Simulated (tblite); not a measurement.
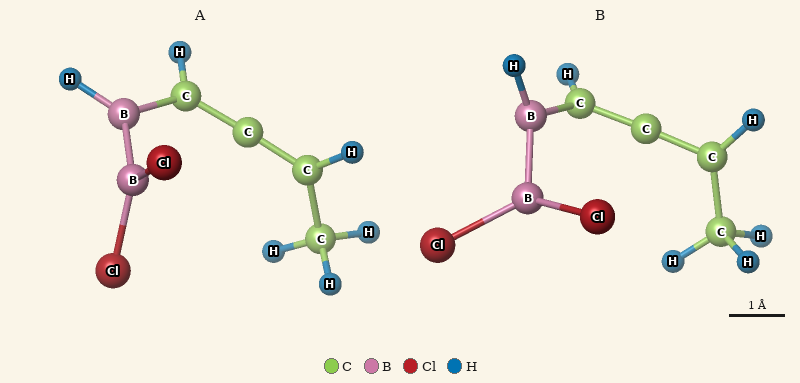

Two geometries of C₄H₆B₂Cl₂, drawn at one scale. One is the start of a relaxation, the other its converged end. Style: ball-and-stick. Shown at a tilt.

All numbers below come from GFN2-xTB geometry optimisation, gas phase (tblite 0.8.0). 

Which one is relaxed?

Answer. Structure A is the relaxed one. A Cl atom moves most after the best rigid fit: 1.46 Å. By element the largest moves are Cl 1.46 Å, H 1.15 Å, B 0.55 Å, C 0.32 Å. Near-neighbour distances that change, for instance: B–Cl 1.867 → 1.733 Å, C–C 1.439 → 1.500 Å, C–H 1.138 → 1.089 Å, C–H 1.116 → 1.089 Å. Bond angles that change, for instance: C–C–H 128.3° → 115.8°, C–C–C 117.2° → 124.8°, B–C–H 128.2° → 120.6°. Among other motions, groups turn about B–C by about 60°. The energy falls by 97.7 kJ/mol in 121 geometry steps.

Timing: the GFN2-xTB geometry optimisation behind this (14 atoms in its input) took 1.2 s of wall time on one thread of AMD EPYC 7R43, with a peak memory of 0.18 GiB. The host was shared with other jobs, which can slow a run.
